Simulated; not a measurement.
# SiF₄···CH₃ (doublet): what the fields show

```xyz
9

F     0.7901    0.0489    0.0139
Si   -0.0487   -1.0914   -1.1504
F     0.0514   -2.1881   -2.3085
F    -0.8998   -1.8035   -0.0109
F    -0.9776    0.0434   -1.7657
C     0.3161    1.1416    1.1912
H    -0.2836    1.8368    0.6190
H    -0.2229    0.5047    1.8800
H     1.2750    1.5075    1.5314
```

A transition-state structure; geometry: PBE0-D4/def2-TZVP.

These are results of UKS PBE0-D4/def2-TZVPP, not measurements.

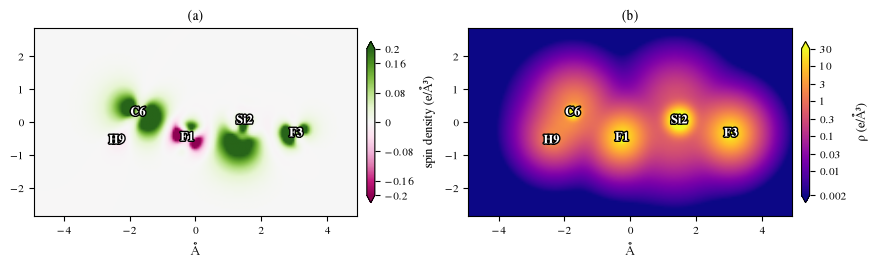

Figure 1. (a) spin density; (b) electron density on the plane of atoms F1, Si2 and F3.

Describe what can be read from this map.

Answer. Atoms in the plane: F, Si, C and H. C6···F1 (1.67 Å): the density falls to about 0.86 e/Å³ on the way. Si–F (1.60 Å): ρ is about 1.2 e/Å³ halfway. C–H (1.08 Å): ρ is about 2.2 e/Å³ halfway. Si–F (1.83 Å): the density is about 0.67 e/Å³ at the midpoint. The unpaired spin (1 electron) lies mostly on Si2 (about 0.5), C6 (about 0.3) and F3 (about 0.1), in electrons by Hirshfeld's partition.

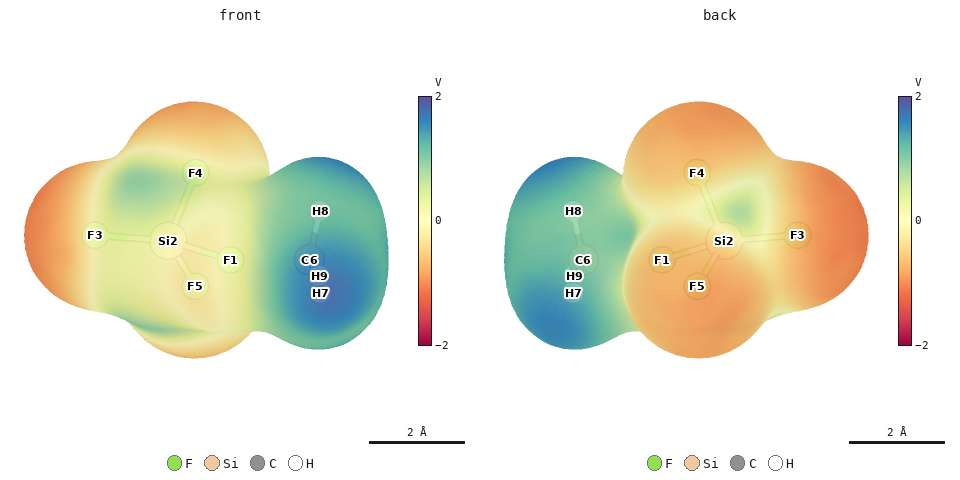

Figure 2. The electrostatic potential painted on the density surface at 0.002 e/bohr³, seen from the front and from behind; red is negative and blue positive.

Which sites attract a positive test charge, and which a negative one?

Answer. A positive charge is drawn to the negative regions and a negative charge to the positive ones. The most negative region (about −1.1 V) lies over F3, the most positive (about +1.8 V) over H9.

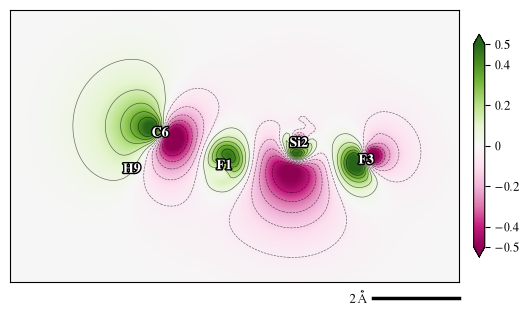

Figure 3. The HOMO (α) on the plane of atoms F1, Si2 and F3 (values in Å⁻³ᐟ²; the overall sign is arbitrary).

What is the character of this orbital?

Answer. It lies mainly on Si2 (about 45 %), C6 (about 20 %), F1 (about 10 %) and F3 (about 10 %). Its energy is −5.39 eV.

Time and hardware: the PBE0-D4/def2-TZVPP run behind this (9 atoms in its input) needed 5.5 s on 4 threads of AMD EPYC 7R13. Launch command: `dft run in.yaml --threads 4 --pin off --events-out ev --progress --plain --max-ram 46080MiB --backend cpu`. The host was shared with other jobs. The program was a development build.
